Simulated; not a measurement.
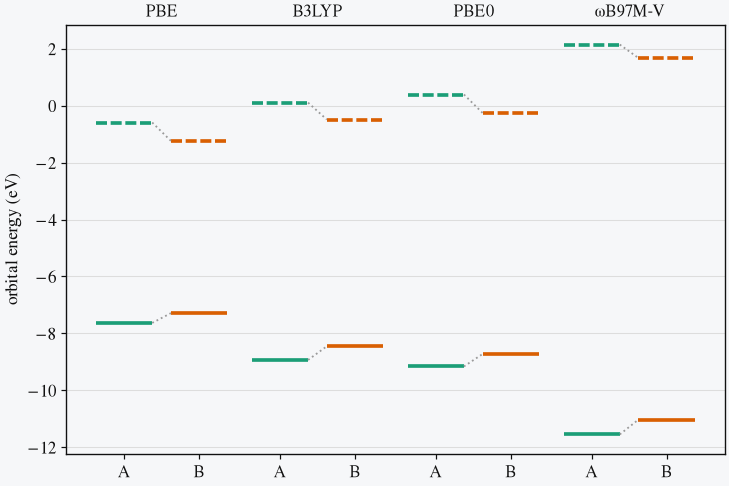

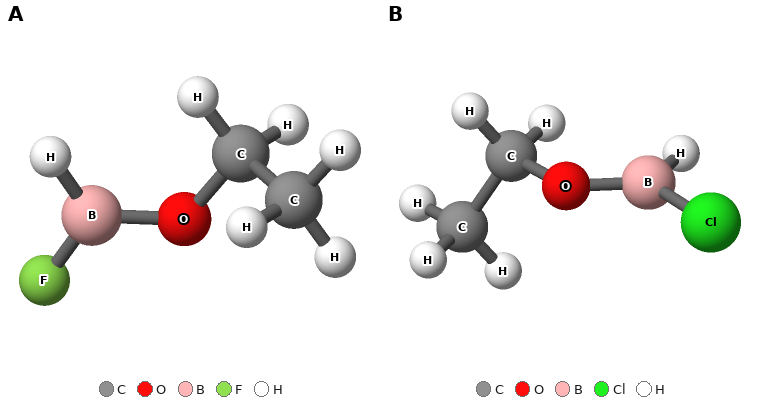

One change: A, C₂H₆BFO (SMILES CCOBF), becomes B, C₂H₆BClO (SMILES CCOBCl). F on B is replaced by Cl. HOMO (solid) and LUMO (dashed) computed in def2-TZVPP at PBE0-D4/def2-TZVP geometries, both minima by their frequencies, gas phase. Empty levels above zero depend strongly on the basis.

### What does the change do to HOMO and LUMO?

PBE: the HOMO rises by 0.34 eV, the LUMO falls by 0.65 eV, and the separation goes from 7.04 to 6.05 eV. B3LYP: the HOMO rises by 0.48 eV, the LUMO falls by 0.59 eV, and the separation goes from 9.04 to 7.97 eV. PBE0: the HOMO rises by 0.44 eV, the LUMO falls by 0.65 eV, and the separation goes from 9.55 to 8.47 eV. ωB97M-V: the HOMO rises by 0.52 eV, the LUMO falls by 0.47 eV, and the separation goes from 13.70 to 12.70 eV.

### Do the functionals agree on the effect?

They agree on the direction for both levels; the HOMO shift lies between 0.34 and 0.52 eV and the LUMO shift between −0.65 and −0.47 eV, while the separations themselves differ by up to 6.7 eV between functionals.

Caveats: one conformer of each flexible molecule.
